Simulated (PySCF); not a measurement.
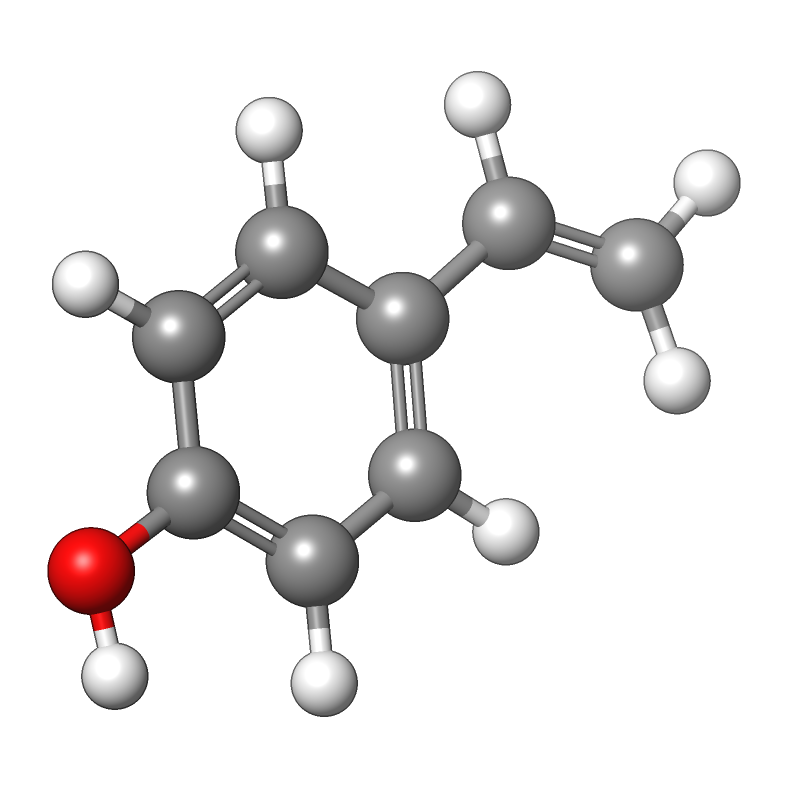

Ball-and-stick drawing of a structure. Double and triple bonds are drawn as two and three sticks. Colours: carbon grey, oxygen red, hydrogen white.

Identify the structure.

Formula C8H8O. SMILES: `C=Cc1ccc(O)cc1`. Independent rings (smallest set): 1 of 6 members, 1 of them aromatic. Among its groups: phenol, alkene. Coordination: 8 C trigonal planar; 1 O bent.

More results for the same structure follow; atom numbers are the same in all pictures, views and colours differ. The geometry was computed by an optimisation with PBE0-D3(BJ)/def2-SVP. No frequency run is at hand to confirm it as a minimum.

## Shape

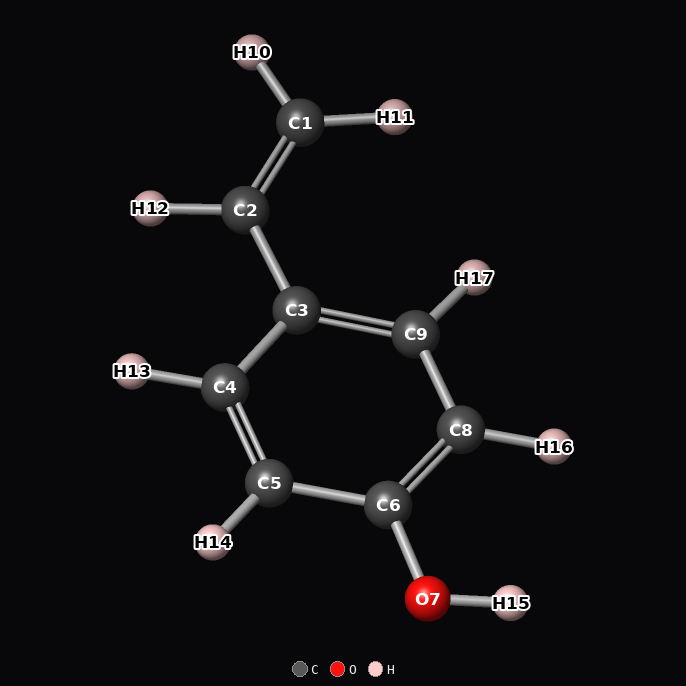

No frequency run is at hand to confirm it as a minimum.

List the bonds and their lengths. Leave out bonds to hydrogen.

```csv
bond,length (Å),order
C1–C2,1.339,double
C2–C3,1.466,single
C3–C4,1.404,aromatic
C3–C9,1.403,aromatic
C4–C5,1.388,aromatic
C5–C6,1.398,aromatic
C6–O7,1.348,single
C6–C8,1.401,aromatic
C8–C9,1.388,aromatic
```

## Ring current

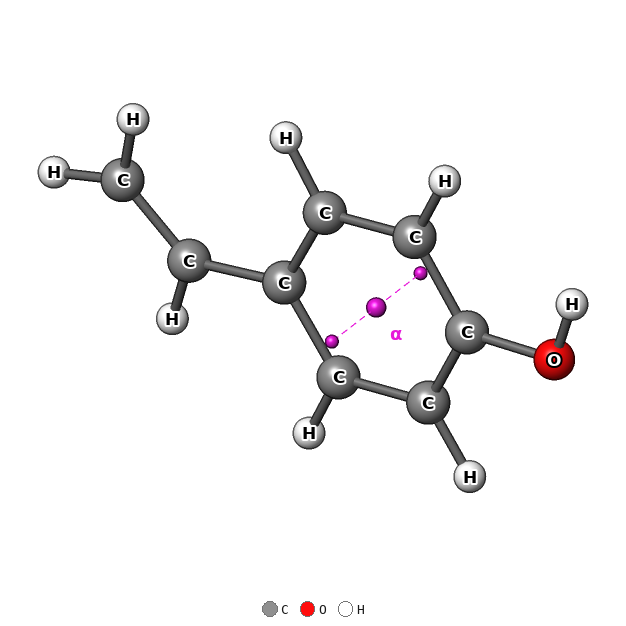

The small points mark where nucleus-independent chemical shifts (NICS) were computed: at the centre of each lettered ring and 1 Å above and below it. No frequency run is at hand to confirm it as a minimum. Properties computed with GIAO PBE0/pcSseg-1 NMR shielding, non-relativistic, IEF-PCM acetonitrile (PySCF 2.14.0).

Give NICS(0), NICS(1) and the out-of-plane component NICS(1)zz for each ring (means of the two sides).

```tsv
ring	members	NICS(0)	NICS(1)	NICS(1)zz
α	C6	−8.4	−10.4	−24.5
```

Values in ppm.

Question: What do the values say about the ring currents?

Answer: Ring α: diatropic, as in an aromatic ring. NICS is one index among several.

## Dipole moment

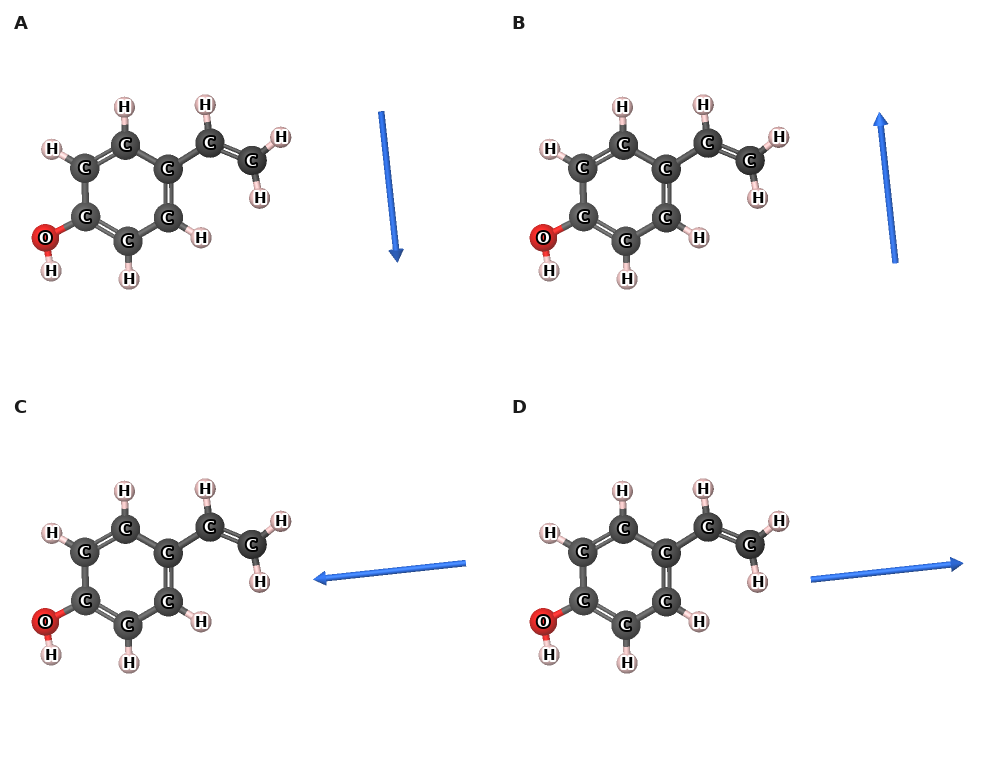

The same molecule four times, each with an arrow. No frequency run is at hand to confirm it as a minimum. Level of theory: PBE0/pcSseg-1 in chloroform (IEF-PCM) (PySCF 2.14.0).

Question: Which arrow points along the dipole moment, from the negative to the positive end?

Answer: A. The dipole moment is 1.78 D.

## NMR shielding

The questions are on isotropic NMR shieldings of the H atoms. No frequency run is at hand to confirm it as a minimum. Level of theory: GIAO PBE0/pcSseg-1 NMR shielding, non-relativistic, IEF-PCM acetonitrile (PySCF 2.14.0).

Give the isotropic NMR shieldings of the H atoms atom by atom.

```
atom  σ (ppm)
 H10    25.69
 H11    25.12
 H12    24.51
 H13    23.91
 H14    24.19
 H15    26.17
 H16    24.22
 H17    23.21
```

Wall time of the runs with 17 atoms in the input: PBE0/pcSseg-1 NMR shielding (2 runs), 24 to 26 s each; PBE0-D3(BJ)/def2-SVP geometry optimisation, 80 s. They ran on one thread of AMD EPYC 7R43. The times give a sense of scale, and aren't a controlled comparison. The hosts were shared with other jobs.
